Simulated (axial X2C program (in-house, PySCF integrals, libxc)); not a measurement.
# Relativistic diatomic calculation for BiCl⁻

- system: BiCl⁻, single determinant with Ω = 3/2.
- method: PBE0, two-component X2C with atomic mean-field Coulomb and Gaunt terms, Bi dyall-acv3z, Cl dyall-av3z (cores contracted) (axial X2C program (in-house, PySCF integrals, libxc))

## Input
```
{"zs": [83, 17], "q": -1, "bas": ["dyall-acv3z", "dyall-av3z"], "levels": ["PBE0", "HF", "PBEsol"], "cc": true, "r0": 2.5, "thr": -1.0, "nmax": 90, "npts": 10, "nst": 2, "ntry": 6}
```

The line is the task of a batch: nuclear charges, charge, bases, the levels to run, a first guess of the distance and further settings. This report covers PBE0 with spin-orbit coupling. The log is that of the reference distance 2.733 Å, started from orbitals converged before.

Launched within a batch (the task file carries these settings):
```bash
python <driver script> task.json out
```

## The program's output
```
two-component X2C + atomic mean field  PBE0
basis functions 233  fitting functions 1225  grid points 5084
iter        total energy     max residual
   1     -22004.488716772     8.64e-05
   2     -22004.488716772     3.93e-06
converged
one-electron -30627.70823924  Coulomb 8803.23203165  exact exchange -106.34711267  xc functional -325.70517907  nuclear repulsion 273.20491936  atomic mean-field constant -21.16513680
```

## The points of the curve

| R (Å) | E (hartree) | dipole (D; origin at the first atom, positive when the second is positive) | highest filled (eV) | lowest empty (eV) |
| --- | --- | --- | --- | --- |
| 2.487 | −22004.483699 | −4.88 | 0.41 | 2.46 |
| 2.569 | −22004.486982 | −5.54 | 0.30 | 2.39 |
| 2.651 | −22004.488473 | −6.19 | 0.19 | 2.33 |
| 2.733 | −22004.488717 | −6.84 | 0.07 | 2.27 |
| 2.829 | −22004.487946 | −7.58 | −0.06 | 2.20 |

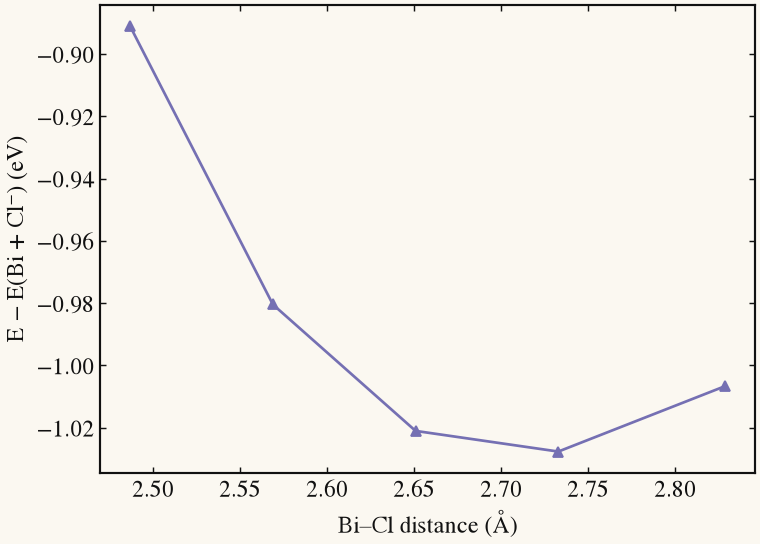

**Figure 1.** Energy at 5 bond lengths, for one set of occupations held fixed; the line joins the points. A polynomial of degree 3 through 5 points gives rₑ = 2.711 Å, ωₑ = 185.7 cm⁻¹ and Bₑ = 0.07658 cm⁻¹. The minimum lies 1.03 eV below Bi + Cl⁻, each computed as one determinant at the same level.

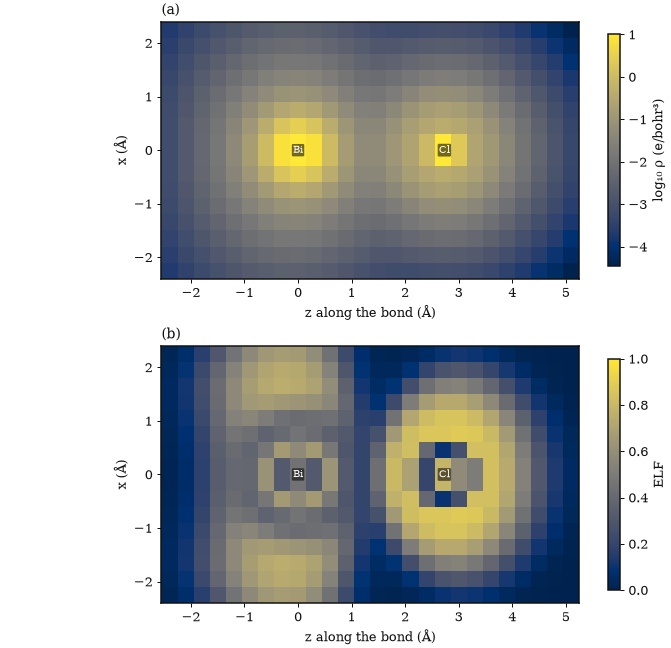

**Figure 2.** (a) electron density on a logarithmic scale; (b) electron localisation function, in a plane that holds the axis, at 2.73 Å, on points 0.3 Å apart (one half computed, the other mirrored); the structure near the nuclei is finer than these points.

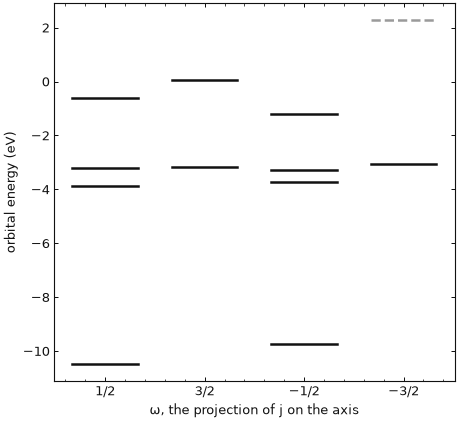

**Figure 3.** Orbital energies near the frontier at 2.73 Å, filled (solid) and empty (dashed). The highest filled spinor (3/2; 89 % Bi p, 5 % Cl p) lies at 0.07 eV, the lowest empty one (−3/2; 90 % Bi p, 4 % Cl p) at 2.27 eV. A filled level above zero is held only by the finite basis .

## Key numbers

| quantity | value |
| --- | --- |
| outcome | converged; a filled level lies above zero |
| bond length rₑ | 2.711 Å |
| ωₑ | 185.7 cm⁻¹ |
| energy at the minimum | −22004.48875 hartree |
| depth below the fragments | 1.03 eV |
| hardware | 1 thread of AMD EPYC (Zen 3), 24 GiB of memory available, shared host |
| wall time | 15 s |
| peak memory | 0.91 GiB |

## Notes

The highest filled level (PBE0, up to 0.41 eV) lies above zero. That is common for anions, where the functional's self-interaction leaves the outer electrons unbound; only the finite basis holds them, so such levels depend on it. Limits: 5 of the 10 points asked for were kept.
